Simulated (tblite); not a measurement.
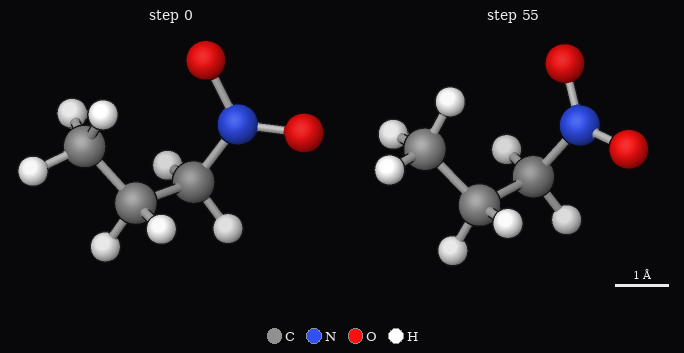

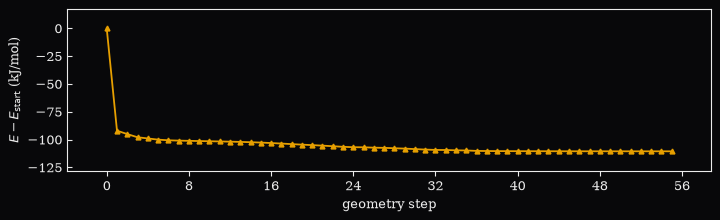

First and last geometry of a relaxation of C3H7NO2, with the history of the run. A ball-and-stick model, seen at a tilt.

Computed with GFN2-xTB geometry optimisation, gas phase in tblite. 

Q: What do the curves and the structures tell?

A: It converged. Over 55 geometry steps the energy falls by 110.5 kJ/mol. The atom that moves furthest after the best rigid fit is an O atom (0.77 Å). Largest moves by element: O 0.77 Å, H 0.57 Å, C 0.15 Å, N 0.14 Å. Near-neighbour distances that change, for instance: N–O 1.380 → 1.207 Å, N–O 1.274 → 1.207 Å, C–H 1.129 → 1.087 Å, C–C 1.486 → 1.523 Å. Bond angles that change, for instance: C–C–N 115.3° → 108.6°, H–C–H 112.8° → 108.2°, O–N–O 121.0° → 125.4°. Among other motions, groups turn about C–N by about 35°, C–C by about 25°.

```csv
step,"E − E(0), kJ/mol"
0,0.00
1,-91.94
2,-94.97
3,-97.84
4,-98.89
5,-99.98
6,-100.56
7,-100.86
8,-101.06
9,-101.23
10,-101.41
12,-101.79
15,-102.62
17,-103.50
19,-104.47
22,-105.89
24,-106.78
27,-107.36
29,-108.04
31,-108.90
34,-109.58
36,-110.11
38,-110.29
41,-110.38
43,-110.41
46,-110.44
48,-110.45
50,-110.46
53,-110.47
55,-110.47
```
